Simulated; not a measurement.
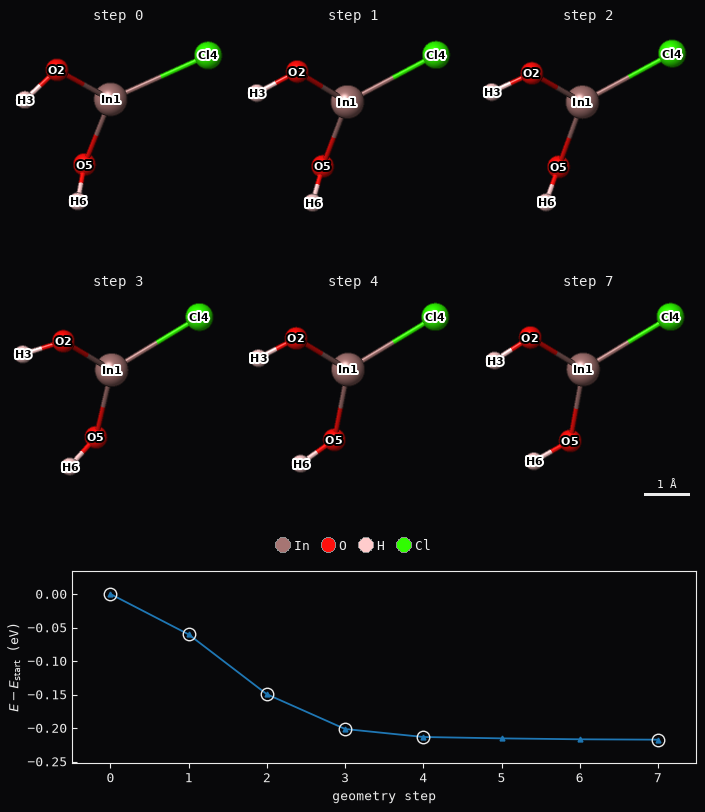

Frames of a relaxation of InH$_{2}$O$_{2}$Cl, marked on the history of the run. A ball-and-stick model, seen from a free direction.

The run prepares the start of a later molecular dynamics calculation, from a guessed geometry.

Theory: RKS B3LYP-D4/def2-SVP.

The input:
```yaml
crystal:
  periodic: [false, false, false]
  atoms:
    - { symbol: In, position_ang: [0.0, 0.0, 0.0] }
    - { symbol: O, position_ang: [0.0, 0.0, 1.99] }
    - { symbol: H, position_ang: [-0.9095, -0.2814, 2.3271] }
    - { symbol: Cl, position_ang: [2.113, 0.0, -1.22] }
    - { symbol: O, position_ang: [-1.7233, 0.0, -0.995] }
    - { symbol: H, position_ang: [-2.233, -0.8467, -0.7865] }
basis:
  gaussian: { orbitals: def2-SVP }
hamiltonian:
  xc: b3lyp
  dispersion: d4
relax:
  f_tol: 0.02
  max_steps: 40
```

Command:
```bash
dft run input.yaml --threads 2 --pin off --max-ram 3072MiB --backend cpu --events-out ev --progress --plain --runs-dir out
```

Question: Describe the path.

Answer: The energy falls by 0.217 eV in 7 geometry steps. Largest force component: 1.6 eV/Å at the start, 0.0051 eV/Å at the end. The atom that moves furthest after the best rigid fit is O5 (0.44 Å). By element the largest moves are O 0.44 Å, H 0.40 Å, Cl 0.21 Å, In 0.13 Å. Some distances before and after: In1–Cl4 2.440 → 2.339 Å, O2–H3 1.010 → 0.968 Å, In1–O2 1.990 → 2.000 Å. Bond angles that change, for instance: O2–In1–O5 120.0° → 127.6°, O2–In1–Cl4 120.0° → 116.2°, In1–O5–H6 109.5° → 112.6°. Among other motions, groups turn about In1–O5 by about 60°. The run took 20 s on 2 threads of Arm Neoverse V1, with other jobs on the host, peak memory 0.18 GiB. From step 0 to 1: H3 moves most (0.19 Å), energy −0.060 eV. From step 1 to 2: O and Cl atoms move most (0.04 Å), energy −0.089 eV. From step 2 to 3: O5 moves most (0.20 Å), energy −0.052 eV. From step 3 to 4: H6 moves most (0.13 Å), energy −0.012 eV. From step 4 to 7: H6 moves most (0.07 Å), energy −0.004 eV.
